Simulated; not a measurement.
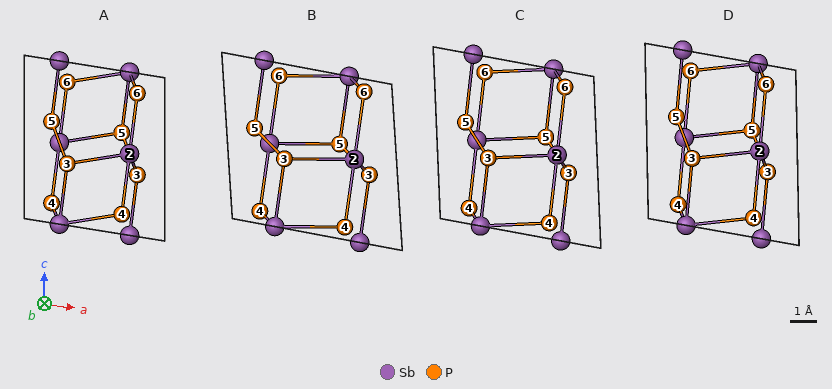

4 geometries from one relaxation of crystalline SbP2 (a generated structure, set up in C2/c) (coarse preliminary run), in shuffled order. Style: ball-and-stick. Shown: the conventional cell (2 times the calculation's cell), along the b axis. Lengths and directions refer to the drawn axes.

These are results of DFT PBE, scalar-relativistic, plane waves, PAW, not measurements. (plane-wave cutoff 420 eV; k-point mesh 4 × 4 × 4; occupations gaussian; smearing width 0.1 eV; no spin polarisation; cell and atoms relaxed; force threshold 0.04 eV/Å; at most 70 steps)

> Order the frames from highest to lowest energy.

A, D, C, B. They are steps 0, 2, 7, 14, at +3.618 eV per cell of the calculation, +0.473 eV per cell of the calculation, +0.140 eV per cell of the calculation relative to the last. The largest moves relative to the cell, 0.31 Å, are those of P atoms. Sb stays in place. The drawn cell changes as follows: a 5.597 → 6.809 Å (+21.7 %), b 5.812 → 6.710 Å (+15.5 %), c 6.429 → 6.557 Å (+2.0 %), β 99.1° → 104.3°; the volume changes by +40.6 %. Among the contacts that change: P–P 2.929 → 3.592 Å, P–Sb 2.473 → 2.841 Å, P–Sb 2.474 → 2.770 Å, P–Sb 2.558 → 2.832 Å. Bond angles that change, for instance: Sb–P–P 91.5° → 114.0°, Sb–P–P 125.3° → 109.4°, Sb–P–Sb 122.3° → 113.5°. The space group stays C2/c (No. 15). After 10 accepted moves (14 points after the start) the energy has fallen by 3.618 eV per cell of the calculation. Largest force component: 1 eV/Å at the start, 0.024 eV/Å at the end. Pressure: 33.98 GPa at the start and 0.01 GPa at the end. The line search rejected the trial steps at points 6, 12 of the run, counted from 0. At 2 points the geometry stayed and the basis and grid were re-selected for the new cell (energy shift of 87.6 meV per cell of the calculation at most each time).

Limits of the set-up: the k-point mesh may be coarse for a cell with partly filled bands.

Run time: the PBE cell relaxation behind this (6 atoms in its input) took 78 s (wall time) on one thread of Arm Neoverse V2, with a peak memory of 0.41 GiB. The command was `dft run input.yaml --threads 1 --pin off --max-ram 2560MiB --backend cpu --events-out ev --progress --plain --runs-dir out`. The host was shared with other jobs. The program was a development build.
